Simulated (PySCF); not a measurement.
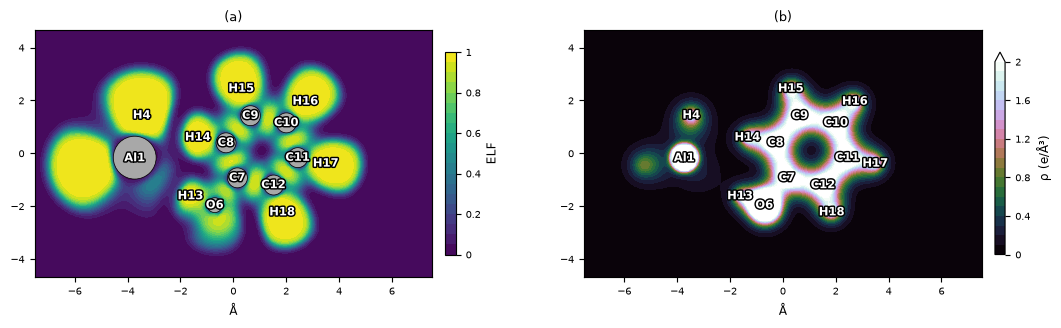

AlH4···C6H6O (SMILES [AlH4-].Oc1ccccc1) (charge −1). (a) electron localisation function; (b) electron density on the plane of atoms C10, C11 and C12. Grey discs cover the atomic cores in the ELF map.

Geometry: GFN2-xTB.

The calculation used PySCF, PBE0-D3(BJ)/def2-SVPD, SCF density, gas phase.

| atom | x (Å) | y (Å) | z (Å) |
| --- | --- | --- | --- |
| Al | -0.4197 | -0.2743 | -0.4644 |
| H | 0.2168 | -0.8755 | 0.8753 |
| H | -1.6474 | 0.7409 | -0.1038 |
| H | -0.9645 | -1.4711 | -1.4164 |
| H | 0.7004 | 0.5935 | -1.2886 |
| O | -0.9365 | 2.8670 | -1.9826 |
| C | -1.6463 | 2.4686 | -3.0527 |
| C | -1.9032 | 1.1244 | -3.3161 |
| C | -2.6382 | 0.7681 | -4.4292 |
| C | -3.1255 | 1.7349 | -5.2957 |
| C | -2.8702 | 3.0712 | -5.0374 |
| C | -2.1373 | 3.4407 | -3.9260 |
| H | -0.6735 | 2.0820 | -1.4636 |
| H | -1.5225 | 0.3747 | -2.6333 |
| H | -2.8337 | -0.2774 | -4.6239 |
| H | -3.7014 | 1.4490 | -6.1659 |
| H | -3.2472 | 3.8342 | -5.7072 |
| H | -1.9337 | 4.4798 | -3.7131 |

Question: What do the fields say about this system?

Answer: The section cuts through Al, H, O and C sites.
Al1···H14 (2.52 Å): the density falls to about 0.08 e/Å³ on the way; the ELF climbs to about 1 towards the hydrogen.
C–O (1.34 Å): ρ is about 2.4 e/Å³ halfway, with its minimum of 2 e/Å³ about 0.5 Å from C; the ELF peaks at about 0.90 between the atoms: a shared but strongly polarised pair.
C–C (1.38 Å): the density is about 2.1 e/Å³ at the midpoint; the ELF peaks at about 0.95 between the atoms (localised, covalent bonding).
O–H (0.98 Å): ρ at the midpoint is about 3.7 e/Å³; the ELF climbs to about 1 towards the hydrogen (a covalent bond by its length).
C–H (1.08 Å): ρ is about 2 e/Å³ halfway; the ELF climbs to about 1 towards the hydrogen (a covalent bond by its length).
The ELF also peaks beside O6, away from the bonds: lone-pair regions.

The PySCF run behind this (18 atoms in its input) took 2.4 min of wall time on one thread of Arm Neoverse N1, with a peak memory of 0.74 GiB. The host was shared with other jobs, which can slow a run.
